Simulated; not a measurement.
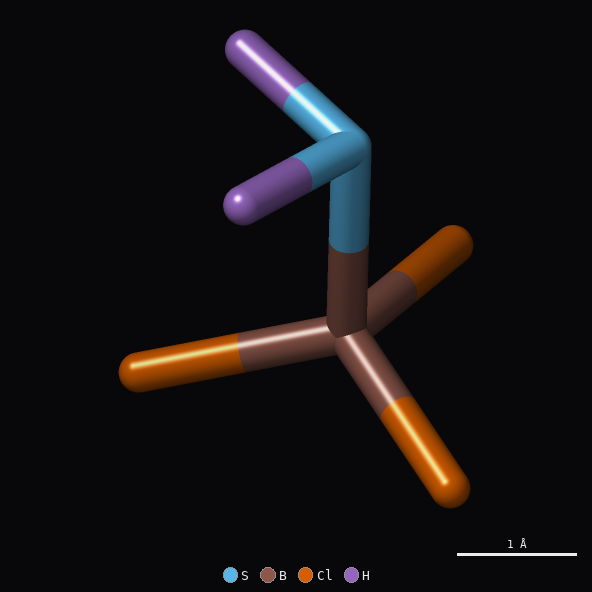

The structure as it stands in the input.

Input:

```yaml
crystal:
  periodic: [false, false, false]
  atoms:
    - {symbol: S, position_ang: [-0.251120, 1.212509, 0.493074]}
    - {symbol: B, position_ang: [0.523346, -0.631959, -0.162739]}
    - {symbol: Cl, position_ang: [1.115126, -1.344333, 1.386388]}
    - {symbol: Cl, position_ang: [-0.857302, -1.509344, -0.923918]}
    - {symbol: Cl, position_ang: [1.807810, -0.094224, -1.310995]}
    - {symbol: H, position_ang: [-1.360005, 0.749686, 1.099648]}
    - {symbol: H, position_ang: [-0.916655, 1.549666, -0.627259]}
basis:
  gaussian: {orbitals: "6-31G*"}
hamiltonian: {xc: {name: r2SCAN}, dispersion: d3bjatm}
md: {timestep: 2 fs, n_steps: 30, ensemble: nvt_langevin, temperature: 1500, initial_velocities: maxwell_boltzmann, friction: 0.01, seed: 61}
```

Command:

```sh
dft run in.yaml --threads 4 --pin off --events-out ev --progress --plain --max-ram 10444MiB
```

What the program printed (its end):

```
mean field -49108.90980169 eV, -1804.7191479973 hartree, gradient 1.1e-5 eV, S^2 0.000000; 1 other end points of the search recorded, 0 dependent functions left out
the calculation of the forces begins
reference -49108.90980973 eV, -1804.7191482930 hartree; 37, 37 occupied and 58, 58 virtual orbitals, 1124 factors
md step    30: t =    60.00 fs  T =  1338.8 K  F+E_penalty+E_count = -49108.98140513 eV  E_kin = 1.211383 eV  (27 SCF iters, 3 dispersion substeps)
Total energy: -49108.98141317 eV, -1804.7217796710 hartree
Atom 0 at    -0.371341     1.320586     0.677770 Å, force     0.405867     0.354507     0.093026 eV/Å
Atom 1 at     0.534613    -0.994021    -0.358628 Å, force    -1.209182    -0.028760    -1.308203 eV/Å
Atom 2 at     1.016991    -1.209095     1.324406 Å, force     0.110246    -0.924524    -0.217549 eV/Å
Atom 3 at    -1.093580    -1.646297    -1.130180 Å, force     1.960711     0.580027     1.242958 eV/Å
Atom 4 at     1.752242    -0.439335    -1.541692 Å, force    -0.512433    -0.266072     0.514138 eV/Å
Atom 5 at    -1.125776     0.697207     1.558368 Å, force     0.704790    -1.257065     1.432034 eV/Å
Atom 6 at    -1.618426     1.617309     0.486449 Å, force    -1.459999     1.541885    -1.756404 eV/Å
Dipole moment:    -0.284848     0.283638     0.292049 e Å
```

The calculation finished and met its thresholds.

Time and hardware: the run behind this (7 atoms in its input) needed 77 s on 4 threads of Arm Neoverse V1. The host was shared, and the program was a development build.
